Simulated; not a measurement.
# FeSi6: a trial structure relaxed, part 2 of 2

The task: take a trial cell of FeSi6 to zero force and stress.

DFT PBE, scalar-relativistic, plane waves, PAW.

### 4 Final relaxation

The end of the coarse run is made exact in the group found at a tolerance of 0.06 Å and reduced to its primitive cell.

Input file input.yaml:

```yaml
crystal:
  lattice:
    - [5.7760124563, 0.0, 0.0]
    - [0.0, 5.7760124563, 0.0]
    - [0.0, 0.0, 5.7760124563]
  atoms:
    - { symbol: Fe, position: [0.5, 0.5, 0.5], spin: 4.13 }
    - { symbol: Si, position: [0.0, 0.0, 0.2999984684] }
    - { symbol: Si, position: [0.0, 0.0, 0.7000015316] }
    - { symbol: Si, position: [0.2999984684, 0.0, 0.0] }
    - { symbol: Si, position: [0.7000015316, 0.0, 0.0] }
    - { symbol: Si, position: [0.0, 0.2999984684, 0.0] }
    - { symbol: Si, position: [0.0, 0.7000015316, 0.0] }
basis:
  ecutwfc: 420
kpoints:
  mp_grid: { grid: [8, 8, 8] }
hamiltonian:
  xc: pbe
scf:
  occupations: { method: gaussian, width: 0.1 }
output:
  forces: true
  stress: true
  eigenvalues: true
  populations: true
magnetization:
  spin_polarized: true
relax:
  adjacent_minimum: "off"
  f_tol: 0.01
  max_steps: 80
  cell: { stress_tol: 0.05 }
```

Command:

```console
$ dft run input.yaml --threads 1 --pin off --max-ram 2048MiB --backend cpu --events-out ev --progress --plain --runs-dir out
```

The program printed:

```text
Warning: where an SCF of this run starts from atoms to list the orders of its open shells, Fe (site 0, from 0) starts with 4.00 μB on its 3d shell, in the place of the 4.13 μB that the deck gives it: its open shells can hold no more by Hund's first rule. To start from spheres of the given moment, type scf.initial_density.shell_occupations: []
Warning: RAYON_NUM_THREADS=1 ignored (pool sized by the plan → 1); use --threads N
Engine: dft, aarch64-unknown-linux-gnu
Pseudopotentials: kind: paw
Pseudopotential: Fe, paw, valence charge 16, recommended cutoff 420 eV (normal), Fe.paw
Pseudopotential: Si, paw, valence charge 4, recommended cutoff 420 eV (normal), Si.paw
Functional definition: PBE
  parameter kappa = 0.804
  parameter beta = 0.06672455060314922
  exchange = pbe_x(kappa = kappa, mu = beta*pi^2/3)
  correlation = pbe_c(beta = beta)
Crystal: 7 atoms, lattice volume = 192.701 Å³
Basis set: ecut = 420 eV, 3791 PW (Γ), exchange–correlation on 80×80×80 points (8 copies of the dense FFT grid, shifted against one another)
Bands: 30, of which v1, the nominal top of the filled ones, is band 20 counted from 1 (19 counted from 0)
Symmetry: 48 space group operations
Space group: Pm-3m (ITA 221), of the structure as read, at distance tolerance 5.8e-5 Å
Magnetic group: BNS 221.92 (UNI 1594), of the structure as read, at distance tolerance 5.8e-5 Å
k-points: 35 of 512
Non-local potential: Fe, projectors of the file, l = 0: 3, l = 1: 2, l = 2: 3, l = 3: 1
Non-local potential: Si, projectors of the file, l = 0: 2, l = 1: 2, l = 2: 2
PAW form: soft (Blöchl's): semilocal exchange-correlation on the pseudo side does not see the compensation charge
PAW one-centre angular grid: Fe, 590 points (default); XC on 64 Gauss nodes
PAW one-centre angular grid: Si, 110 points (default); XC on 64 Gauss nodes
Starting moments: Σ|m| = 4.13 μB on 1 of 7 sites
Initial wavefunctions: pseudopotential atomic-orbital guess
Functional: x = pbe(κ = 0.804, μ = 0.2195149727645171), c = pbe(β = 0.06672455060314922)
SCF iter   1: F=—  HF=-8286.975381 eV  |F-HF|=—  |Δ(HF+E_count)|=         —  Δρ=1.69e-2 (↑1.60e-2 ↓1.69e-2)  dr2=6.20e0  dr2_m=5.71e-2  M=4.168 μB ∫|m|=4.396 μB  β_m=0.30  ethr=3.10e-3  ⟨swp⟩=8.1  Hψ=11487  notcnv=0
Mixer restart at iter 1: flushing history
preconditioner: auto → Kerker (q_TF=auto, 2.099 Å⁻¹)  [metal: Δε(μ)=0.006 eV  Ē_g=6.671 eV  σ=0.100 eV  W_gap=0.03  n_scr=26 (ndim 8)  ℏωp=15.1 eV  f_vac=0.000  D(μ)=16.33/eV (n_scr^D=178)]
spin=Collinear: Kerker preconditioning applied to the charge; magnetization (m = ρ↑ − ρ↓) channel mixes plain (no charge-response kernel on spin).
SCF iter   2: F=—  HF=-8286.327147 eV  |F-HF|=—  |Δ(HF+E_count)|=   6.48e-1  Δρ=1.28e-2 (↑1.20e-2 ↓1.28e-2)  dr2=3.43e0  dr2_m=1.77e-2  M=3.996 μB ∫|m|=4.348 μB  β_m=0.65  ethr=3.10e-3  ⟨swp⟩=1.3  Hψ=2694  notcnv=0  defer=10
SCF iter   3: F=—  HF=-8285.689910 eV  |F-HF|=—  |Δ(HF+E_count)|=   6.37e-1  Δρ=6.50e-3 (↑6.50e-3 ↓5.41e-3)  dr2=6.75e-2  dr2_m=4.80e-2  M=3.495 μB ∫|m|=4.244 μB  β_m=0.80  ethr=3.10e-3  ⟨swp⟩=3.4  Hψ=4207  notcnv=0  defer=129
SCF iter   4: F=—  HF=-8285.704773 eV  |F-HF|=—  |Δ(HF+E_count)|=         —  Δρ=1.30e-2 (↑2.16e-3 ↓1.30e-2)  dr2=4.93e-1  dr2_m=5.63e-2  M=3.237 μB ∫|m|=4.108 μB  β_m=0.80  ethr=1.69e-4  ⟨swp⟩=2.1  Hψ=4377  notcnv=0  defer=143
Mixer restart at iter 4: flushing history
SCF iter   5: F=—  HF=-8285.801955 eV  |F-HF|=—  |Δ(HF+E_count)|=   9.72e-2  Δρ=1.63e-2 (↑1.18e-2 ↓1.63e-2)  dr2=1.24e0  dr2_m=1.87e-2  M=3.564 μB ∫|m|=4.394 μB  β_m=0.50  ethr=1.69e-4  ⟨swp⟩=3.1  Hψ=4797  notcnv=0  defer=162  recentre
SCF iter   6: F=—  HF=-8285.713566 eV  |F-HF|=—  |Δ(HF+E_count)|=   8.84e-2  Δρ=3.85e-3 (↑6.45e-4 ↓3.85e-3)  dr2=4.38e-2  dr2_m=6.63e-3  M=3.300 μB ∫|m|=4.225 μB  β_m=0.67  ethr=1.69e-4  ⟨swp⟩=2.9  Hψ=5045  notcnv=0  defer=142
SCF iter   7: F=—  HF=-8285.713199 eV  |F-HF|=—  |Δ(HF+E_count)|=   3.67e-4  Δρ=5.92e-4 (↑5.92e-4 ↓5.52e-4)  dr2=3.99e-3  dr2_m=3.17e-5  M=3.332 μB ∫|m|=4.285 μB  β_m=0.84  ethr=1.10e-4  ⟨swp⟩=2.0  Hψ=2958  notcnv=0  defer=154
SCF iter   8: F=—  HF=-8285.713944 eV  |F-HF|=—  |Δ(HF+E_count)|=   7.45e-4  Δρ=9.01e-5 (↑8.80e-5 ↓9.01e-5)  dr2=1.44e-4  dr2_m=2.04e-6  M=3.323 μB ∫|m|=4.288 μB  β_m=0.91  ethr=9.97e-6  ⟨swp⟩=2.5  Hψ=2976  notcnv=0  defer=154
SCF iter   9: F=—  HF=-8285.714101 eV  |F-HF|=—  |Δ(HF+E_count)|=   1.56e-4  Δρ=2.18e-4 (↑1.05e-4 ↓2.18e-4)  dr2=2.21e-4  dr2_m=8.03e-6  M=3.315 μB ∫|m|=4.285 μB  β_m=0.91  ethr=3.61e-7  ⟨swp⟩=2.1  Hψ=3061  notcnv=0  defer=155
SCF iter  10: F=—  HF=-8285.714126 eV  |F-HF|=—  |Δ(HF+E_count)|=   2.58e-5  Δρ=7.60e-5 (↑2.23e-5 ↓7.60e-5)  dr2=9.23e-6  dr2_m=3.80e-6  M=3.317 μB ∫|m|=4.289 μB  β_m=0.95  ethr=3.61e-7  ⟨swp⟩=2.0  Hψ=2657  notcnv=0  defer=155
SCF iter  11: F=—  HF=-8285.714175 eV  |F-HF|=—  |Δ(HF+E_count)|=   4.89e-5  Δρ=1.27e-5 (↑1.27e-5 ↓9.08e-6)  dr2=7.21e-7  dr2_m=1.59e-7  M=3.316 μB ∫|m|=4.288 μB  β_m=0.98  ethr=2.31e-8  ⟨swp⟩=2.0  Hψ=2745  notcnv=0  defer=155
SCF iter  12: F=—  HF=-8285.714176 eV  |F-HF|=—  |Δ(HF+E_count)|=   7.97e-7  Δρ=1.18e-5 (↑6.26e-6 ↓1.18e-5)  dr2=7.39e-7  dr2_m=2.29e-8  M=3.316 μB ∫|m|=4.288 μB  β_m=0.99  ethr=1.80e-9  ⟨swp⟩=2.2  Hψ=3341  notcnv=0  defer=155
SCF iter  13: F=—  HF=-8285.714176 eV  |F-HF|=—  |Δ(HF+E_count)|=   2.82e-8  Δρ=3.60e-6 (↑7.40e-7 ↓3.60e-6)  dr2=4.73e-8  dr2_m=4.41e-9  M=3.316 μB ∫|m|=4.289 μB  β_m=0.99  ethr=1.80e-9  ⟨swp⟩=2.0  Hψ=2473  notcnv=0  defer=155
SCF iter  14: F=—  HF=-8285.714176 eV  |F-HF|=—  |Δ(HF+E_count)|=   7.80e-9  Δρ=9.51e-7 (↑3.05e-7 ↓9.51e-7)  dr2=2.37e-9  dr2_m=3.32e-10  M=3.315 μB ∫|m|=4.289 μB  β_m=1.00  ethr=1.18e-10  ⟨swp⟩=2.0  Hψ=2459  notcnv=0  defer=155
SCF iter  15: F=-8285.714176 eV  HF=-8285.714176 eV  |F-HF|=1.21e-9  |Δ(HF+E_count)|=   1.17e-9  Δρ=7.61e-7 (↑7.28e-8 ↓7.61e-7)  dr2=1.37e-9  dr2_m=2.93e-10  M=3.315 μB ∫|m|=4.289 μB  ethr=5.92e-12  ⟨swp⟩=10.0  Hψ=8873  notcnv=0
SCF 1 converged in 15 iterations: F = -8285.714176 eV  dr2 = 1.37e-9
relax step   1: F+E_penalty+E_count = -8285.71417591 eV  Δ(F+E_penalty+E_count) = +0.000e0 eV  max|allowed force component| = 3.635e-1 eV/Å  Δτ_max = 0.0000 Å  P = +1.699 GPa  Ω = 192.701 Å³  (15 SCF iters, dr2 threshold 1.00e-7 eV, accepted)
[... 18 lines left out ...]
relax step   2: F+E_penalty+E_count = -8285.76614717 eV  Δ(F+E_penalty+E_count) = -5.197e-2 eV  max|allowed force component| = 2.377e-1 eV/Å  Δτ_max = 0.0093 Å  P = +0.942 GPa  Ω = 197.058 Å³  energy of the carried Pulay correction = -5.068e-4 eV  (9 SCF iters, dr2 threshold 7.00e-7 eV, accepted)
[... 15 lines left out ...]
relax step   3: F+E_penalty+E_count = -8285.79705653 eV  Δ(F+E_penalty+E_count) = -3.091e-2 eV  max|allowed force component| = 3.244e-4 eV/Å  Δτ_max = 0.0165 Å  P = +0.151 GPa  Ω = 202.992 Å³  energy of the carried Pulay correction = -1.179e-3 eV  (9 SCF iters, dr2 threshold 7.00e-7 eV, accepted)
[... 16 lines left out ...]
relax step   4: F+E_penalty+E_count = -8285.79739855 eV  Δ(F+E_penalty+E_count) = -3.420e-4 eV  max|allowed force component| = 7.087e-3 eV/Å  Δτ_max = 0.0007 Å  P = -0.006 GPa  Ω = 203.950 Å³  energy of the carried Pulay correction = -1.286e-3 eV  (10 SCF iters, dr2 threshold 5.70e-8 eV, accepted)
[... 19 lines left out ...]
relax step   5: F+E_penalty+E_count = -8285.79896617 eV  Δ(F+E_penalty+E_count) = -1.568e-3 eV  max|allowed force component| = 7.228e-3 eV/Å  Δτ_max = 0.0000 Å  P = +0.004 GPa  Ω = 203.950 Å³  stress off target by 3.67e-3 GPa  SCF on the basis re-selected at this cell (its energy is not comparable with the rows above)  (14 SCF iters)
basis re-selected at this cell: Δ(F+E_penalty+E_count) = -1.568e-3 eV, ΔP = +0.010 GPa vs the last step (what re-selecting the basis moved, of the pressure what is left beyond the Pulay correction that the steps carried, after the strain that the cell walked since its last selection, with what the two solves' SCF thresholds leave and, on support functions, any second-order correction that the steps lacked; it is no measure of the basis error at this ecutwfc). This SCF's stress stands 3.67e-3 GPa from its target on what of the cell is left free (relax.cell.stress_tol is 5.00e-2 GPa) and its largest allowed force component is 7.23e-3 eV/Å (relax.f_tol is 1.00e-2 eV/Å): within both
SCF converged after 14 iterations
Magnetization: 3.2173 μB (21.6086 up, 18.3914 down)
Absolute magnetization: 4.3421 μB (∫|ρ↑−ρ↓|, with the PAW one-centre terms)
Spin contamination: 0.5421 ħ² per cell (⟨S²⟩ above its minimum at these occupations)
Per-site moments (μB) at R_I (Å): [(3.7681792885260905, 1.7873482576476574), (-0.026602851265893575, 0.9935788231427214), (-0.026602851265893575, 0.9935788231427214), (-0.02660285126589354, 0.9935788231427214), (-0.026602851265893544, 0.9935788231427214), (-0.02660285126589331, 0.9935788231427214), (-0.0266028512658933, 0.9935788231427214)]
Free energy (F): -8285.798966 eV
Harris-Foulkes:  -8285.798966 eV  (|F-HF|=1.64e-11)
Internal energy: -8285.722238 eV  (E = F + TS)
E sigma→0 (E₀):  -8285.760602 eV
Entropy (-TS):   -0.076728 eV (-10.961 meV/atom)
Fermi energy:    3.822099 eV
--- Per-component energies (eV) ---
  E_band       = -492.099653
  E_kinetic    = 574.723979
  E_local      = -4236.855332  (includes V_loc(G=0)·N_el)
  E_nonlocal   = 390.391849
  E_hartree    = 1761.972937
  E_xc         = -438.552329
  E_vxc        = -417.489326  (∫ρ·V_xc dr)
  E_paw        = -4449.476683  (= ΣΔE_a)
  E_vpaw       = -326.817223  (= ΣTr[D̂ρ^β])
  E_aug_tail   = 0.000988  (compensation charges beyond the density's cutoff)
  E_ewald      = -1887.927647
  E_smearing   = -0.076728  (= −TS)
  E_closure    = -0.000000  (closes the sum)
  Σ components = -8285.798966   (vs F -8285.798966, Δ=0.00e0)
--- Forces (eV/Å), atoms counted from 1 ---
  atom   1  Fe     0.00000000    -0.00000000     0.00000000
  atom   2  Si     0.00000000    -0.00000000    -0.00722795
  atom   3  Si    -0.00000000     0.00000000     0.00722795
  atom   4  Si    -0.00722795    -0.00000000     0.00000000
  atom   5  Si     0.00722795     0.00000000    -0.00000000
  atom   6  Si    -0.00000000    -0.00722795     0.00000000
  atom   7  Si     0.00000000     0.00722795    -0.00000000
  max |Σ_I F_I| component: 5.32e-17 eV/Å
--- Stress (GPa, compression-positive) ---
        0.003666       0.000000      -0.000000
        0.000000       0.003666      -0.000000
       -0.000000      -0.000000       0.003666
  P = ⅓ Tr σ = 0.0037 GPa (0.037 kbar)
--- Band table (eV; the first three rows and the last of 70) ---
  k-point 0 ↑: bands = ["-85.4450", "-51.5156", "-51.5156", "-51.5156", "-9.2067", "-4.0282", "-4.0282", "-4.0282", "-3.6237", "-3.6237", "-2.2308", "0.5785", "0.5785", "0.9637", "0.9637", "0.9637", "1.4600", "1.4600", "1.4600", "2.7086", "3.7362", "3.7362", "3.7362", "4.4320", "4.4320", "4.4320", "7.0300", "7.0300", "7.6767", "7.6767"]
[... 3 lines left out ...]
--- Relaxed structure (4 steps of the walk, 4 accepted, 1 SCFs on fresh bases) ---
  F+E_penalty+E_count = -8285.79896617 eV   max|allowed force component| = 7.228e-3 eV/Å   (the final SCF, on the basis selected at the relaxed cell)
  cell:  # Å, volume = 203.9498 Å³
    - [5.886282332868075, 1.6049416203226964e-34, 3.209883240645393e-34]
    - [1.604941620322697e-34, 5.886282332868075, -6.419766481290786e-35]
    - [-9.62964972193618e-34, 0.0, 5.886282332868075]
  atoms:
    - { symbol: Fe, position: [0.5, 0.5, 0.5] }
    - { symbol: Si, position: [-9.117232481108813e-20, -9.1172324811088e-20, 0.29539921815831205] }
    - { symbol: Si, position: [-9.117232481108803e-20, -9.117232481108792e-20, 0.704600781841688] }
    - { symbol: Si, position: [0.29539921815831205, -9.117232481108782e-20, -8.044616895096e-21] }
    - { symbol: Si, position: [0.704600781841688, -9.117232481108812e-20, -8.044616895095862e-21] }
    - { symbol: Si, position: [-9.117232481108773e-20, 0.29539921815831205, -8.044616895096041e-21] }
    - { symbol: Si, position: [-9.117232481108792e-20, 0.704600781841688, -8.044616895096014e-21] }
--- Löwdin populations: 7 sites ---
  site symbol       q [e]    m [muB]
     0     Fe     15.8539     3.8293
     1     Si      3.9237    -0.0939
     2     Si      3.9237    -0.0939
     3     Si      3.9237    -0.0939
     4     Si      3.9237    -0.0939
     5     Si      3.9237    -0.0939
     6     Si      3.9237    -0.0939
  spilling = 0.015100 (of n_electrons = 40.000000)
```

Wall time 2.7 min (1 thread of Arm Neoverse V2, shared host); peak memory 0.64 GiB.

Relaxation path:

```csv
step,energy from step 1 (eV/cell),largest force component (eV/Å),pressure (GPa),volume (Å³)
1,0.0000,0.3635,1.70,192.70
2,-0.0520,0.2377,0.94,197.06
3,-0.0829,0.0003,0.15,202.99
4,-0.0832,0.0071,-0.01,203.95
5,-0.0848,0.0072,0.00,203.95
```

Step 1 is the start. Step 5 repeats the geometry before it on a plane-wave basis chosen anew for that cell, so its energy need not be comparable with the rows above.

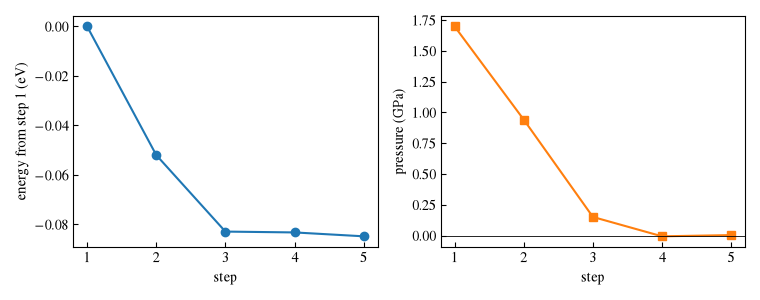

Energy and pressure along the relaxation.

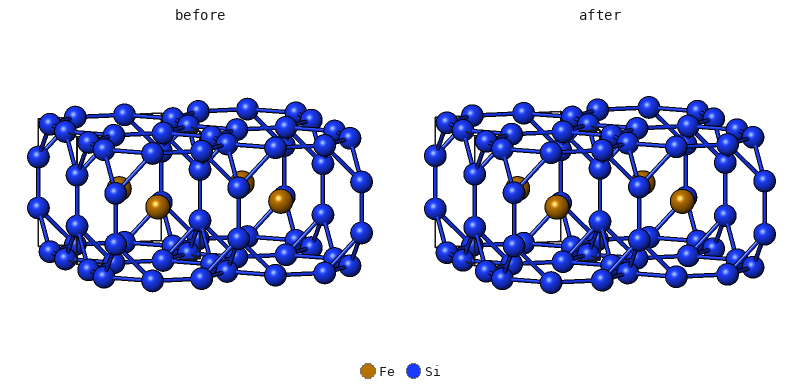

Before and after, at one scale.

|  | before | after | change |
| --- | --- | --- | --- |
| a (Å) | 5.776 | 5.886 | +1.9 % |
| b (Å) | 5.776 | 5.886 | +1.9 % |
| c (Å) | 5.776 | 5.886 | +1.9 % |
| volume (Å³/atom) | 27.53 | 29.14 | +5.8 % |
| shortest distance (Å) | 2.310 | 2.409 | +4.3 % |
| space group (0.01 Å) | Pm-3m | Pm-3m | same |

The run keeps the 48 symmetry operations of the start, so it could not have lowered the symmetry.

Site by site:

```
atom  moment in the atom's sphere (μB)  Löwdin electrons
 Fe1                              3.77             15.85
 Si2                             -0.03              3.92
 Si3                             -0.03              3.92
 Si4                             -0.03              3.92
 Si5                             -0.03              3.92
 Si6                             -0.03              3.92
 Si7                             -0.03              3.92
```

The Löwdin counts miss 0.60 of the 40 electrons, which the atomic orbitals do not span, so they are no charges.

### 5 Outcome

This closing draws on all 2 parts. Changes of volume or cell count from the first structure of part 1.

| quantity | value |
| --- | --- |
| symmetry at the end (tolerance 0.05 Å) | space group Pm-3m (No. 221) |
| conventional cell | a = 5.886 Å, b = 5.886 Å, c = 5.886 Å, α = 90.00°, β = 90.00°, γ = 90.00° |
| volume | 29.14 Å³/atom |
| energy over the elements | +1.37 eV/atom |
| gap on the mesh | none (metal) |
| total moment | 3.22 μB/cell |

What this shows: The space group Pm-3m (No. 221) is kept, and the volume per atom grows by 115.9 % from the first guess. With a positive formation energy it can't be a ground state. No finished test with a distortion of lower symmetry is shown, so the end may be a saddle point. Other magnetic orders were not searched.
